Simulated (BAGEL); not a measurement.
# C2HClO (chloroketene) at B3LYP/def2-SVPD (density fitting with qzvpp-jkfit)

What is the energy change on altering one bond length of C2HClO (chloroketene) at B3LYP/def2-SVPD (density fitting with qzvpp-jkfit)? 

The calculation is run with BAGEL 1.2.2.

2 further runs of the same task are left out: 1 that didn't finish, 1 set aside as unsound or not needed.

## Step 1: The system as given

C2HClO: 5 atoms, total charge 0, spin state singlet. SMILES: `O=C=CCl`. The coordinates come from a GFN2-xTB relaxation.

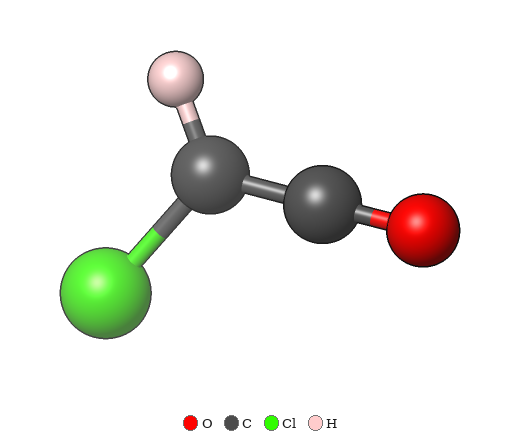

Viewed from a chosen angle; oxygen red, carbon dark grey, chlorine green, hydrogen pink.

## Step 2: A single-point energy at B3LYP/def2-SVPD (density fitting with qzvpp-jkfit)

job.json reads:

```json
{ "bagel": [

{
  "title": "molecule",
  "basis": "def2-svpd.json",
  "df_basis": "qzvpp-jkfit",
  "angstrom": true,
  "geometry": [
    { "atom": "O", "xyz": [       0.212570,      -1.434900,       1.384340 ] },
    { "atom": "C", "xyz": [       0.154580,      -0.588670,       0.593030 ] },
    { "atom": "C", "xyz": [       0.096510,       0.357620,      -0.290870 ] },
    { "atom": "Cl", "xyz": [      -1.395610,       0.686590,      -1.135730 ] },
    { "atom": "H", "xyz": [       0.931950,       0.979370,      -0.550760 ] }
  ]
},

{
  "title": "ks",
  "xc_func": "b3lyp"
},

{
  "title": "print",
  "file": "orbitals.molden",
  "orbitals": true
}

]}
```

The basis set def2-SVPD is read from a file made from the Basis Set Exchange's data (not shown).

Started as:

```bash
$ BAGEL_NUM_THREADS=1 BAGEL job.json > job.out
```

Output:

```text
* using 1 threads per process

  ===============================================================
  ===============================================================

  *** Geometry ***

  { "atom" : "O", "xyz" : [      0.401699,     -2.711568,      2.616023 ] },
  { "atom" : "C", "xyz" : [      0.292114,     -1.112425,      1.120664 ] },
  { "atom" : "C", "xyz" : [      0.182377,      0.675804,     -0.549665 ] },
  { "atom" : "Cl", "xyz" : [     -2.637321,      1.297467,     -2.146219 ] },
  { "atom" : "H", "xyz" : [      1.761130,      1.850741,     -1.040786 ] },

  Number of auxiliary basis functions:      373

  Since a DF basis is specified, we compute 2- and 3-index integrals:
    o Being stored without compression. Storage requirement is 0.029 GB

  Number of basis functions:       98
  Number of electrons      :       38

    * METHOD: MOLECULE                             0.15

  *** Kohn-Sham DFT ***

    * Removing 7846 points whose weight is below 1.00e-10
    * Grid points: 66684

  === Nuclear Repulsion ===
   127.3874682647

       - DIIS with orbital gradients will be used.

  === KS iteration (b3lyp / def2-svpd.json) ===
      0       -590.19099899          0.11798596           0.26
      1       -590.11801043          0.11698801           0.25
      2       -543.40661252          0.15012971           0.25
      3       -596.42716091          0.14638776           0.26
      4       -610.87149558          0.04704454           0.26
      5       -609.51341202          0.07283593           0.26
      6       -611.84959429          0.01287035           0.26
      7       -611.88232201          0.01363762           0.25
      8       -611.94385395          0.00535106           0.26
      9       -611.95494210          0.00150710           0.26
     10       -611.95583119          0.00028623           0.26
     11       -611.95586573          0.00005005           0.25
     12       -611.95586682          0.00000677           0.25
     13       -611.95586684          0.00000191           0.25
     14       -611.95586684          0.00000133           0.26
     15       -611.95586684          0.00000082           0.25
     16       -611.95586684          0.00000012           0.25
     17       -611.95586684          0.00000005           0.25
     18       -611.95586684          0.00000002           0.25
     19       -611.95586684          0.00000001           0.26
    * SCF iteration converged.

    * Permanent dipole moment:
           (   -0.408050,    -0.299909,     0.123184) a.u.

    * METHOD: KS                                   5.41

    * METHOD: PRINT                                0.02

  ===============================================================
```

Run time: 5.7 s. Hardware: 1 thread of Arm Neoverse V1, shared host; peak memory 0.32 GiB.

## Step 3: The distorted shape, same level

calc.json reads:

```json
{ "bagel" : [

{
  "title" : "molecule",
  "basis" : "def2-svpd.json",
  "df_basis" : "qzvpp-jkfit",
  "angstrom" : "true",
  "geometry" : [
    { "atom" : "O", "xyz" : [       0.259024,      -2.191897,       2.091428 ] },
    { "atom" : "C", "xyz" : [       0.201034,      -1.345667,       1.300118 ] },
    { "atom" : "C", "xyz" : [       0.096510,       0.357620,      -0.290870 ] },
    { "atom" : "Cl", "xyz" : [      -1.395610,       0.686590,      -1.135730 ] },
    { "atom" : "H", "xyz" : [       0.931950,       0.979370,      -0.550760 ] }
  ]
},

{
  "title" : "ks",
  "xc_func" : "b3lyp"
},

{
  "title" : "print",
  "file" : "orbitals.molden",
  "orbitals" : "true"
}

]}
```

The basis set def2-SVPD is read from a file made from the Basis Set Exchange's data (not shown).

Started as:

```bash
$ BAGEL_NUM_THREADS=1 BAGEL calc.json > calc.out
```

Output:

```text
* using 1 threads per process

  ===============================================================
  ===============================================================

  *** Geometry ***

  { "atom" : "O", "xyz" : [      0.489484,     -4.142085,      3.952226 ] },
  { "atom" : "C", "xyz" : [      0.379899,     -2.542942,      2.456867 ] },
  { "atom" : "C", "xyz" : [      0.182377,      0.675804,     -0.549665 ] },
  { "atom" : "Cl", "xyz" : [     -2.637321,      1.297467,     -2.146219 ] },
  { "atom" : "H", "xyz" : [      1.761130,      1.850741,     -1.040786 ] },

  Number of auxiliary basis functions:      373

  Since a DF basis is specified, we compute 2- and 3-index integrals:
    o Being stored without compression. Storage requirement is 0.029 GB

  Number of basis functions:       98
  Number of electrons      :       38

    * METHOD: MOLECULE                             0.14

  *** Kohn-Sham DFT ***

    * Removing 6726 points whose weight is below 1.00e-10
    * Grid points: 67804

  === Nuclear Repulsion ===
   107.7185916013

       - DIIS with orbital gradients will be used.

  === KS iteration (b3lyp / def2-svpd.json) ===
      0       -573.63392546          0.12023831           0.27
      1       -586.59513628          0.11800294           0.26
      2       -534.99595632          0.12236564           0.26
      3       -572.28695744          0.15016992           0.25
      4       -603.11828814          0.08752643           0.25
      5       -609.93549570          0.04742381           0.26
      6       -610.52941354          0.04301954           0.26
      7       -611.10272566          0.03891970           0.26
      8       -611.77708434          0.00368830           0.27
      9       -611.78275459          0.00182691           0.27
     10       -611.78425141          0.00054958           0.27
     11       -611.78439733          0.00028702           0.27
     12       -611.78443273          0.00012754           0.26
     13       -611.78443905          0.00008211           0.27
     14       -611.78444490          0.00005198           0.26
     15       -611.78444668          0.00003361           0.26
     16       -611.78444721          0.00001223           0.27
     17       -611.78444732          0.00000252           0.27
     18       -611.78444733          0.00000143           0.27
     19       -611.78444733          0.00000150           0.26
     20       -611.78444733          0.00000040           0.26
     21       -611.78444733          0.00000012           0.26
     22       -611.78444733          0.00000007           0.26
     23       -611.78444733          0.00000006           0.27
     24       -611.78444733          0.00000004           0.26
     25       -611.78444733          0.00000002           0.26
     26       -611.78444733          0.00000001           0.26
    * SCF iteration converged.

    * Permanent dipole moment:
           (   -0.233086,    -0.456089,     0.329271) a.u.

    * METHOD: KS                                   7.43

    * METHOD: PRINT                                0.02

  ===============================================================
```

It took 7.8 s on 1 thread of Arm Neoverse V1, shared host; peak memory 0.32 GiB.

## Step 4: Results

At B3LYP/def2-SVPD (density fitting with qzvpp-jkfit):

| quantity | value |
| --- | --- |
| first shape: total energy | -611.95587 Eh |
| first shape: dipole moment | 1.32 D |
| first shape: HOMO energy | -6.95 eV |
| first shape: LUMO energy | -2.57 eV |
| first shape: HOMO–LUMO gap | 4.38 eV |
| distorted shape: total energy | -611.78445 Eh |
| distorted shape: dipole moment | 1.55 D |
| distorted shape: HOMO energy | -5.33 eV |
| distorted shape: LUMO energy | -3.74 eV |
| distorted shape: HOMO–LUMO gap | 1.59 eV |
| energy change with the C2–C3 bond stretched from 1.296 to 2.333 Å | 4.665 eV |

One bond (distorted shape) is far stretched, which a spin-restricted single reference describes badly; a broken-symmetry solution may lie lower. With the C2–C3 bond stretched from 1.296 to 2.333 Å the energy rises by 4.66 eV (450 kJ/mol). The first shape isn't relaxed at this level, so the change isn't measured from a minimum. A restricted reference can't describe the breaking bond well at this length.
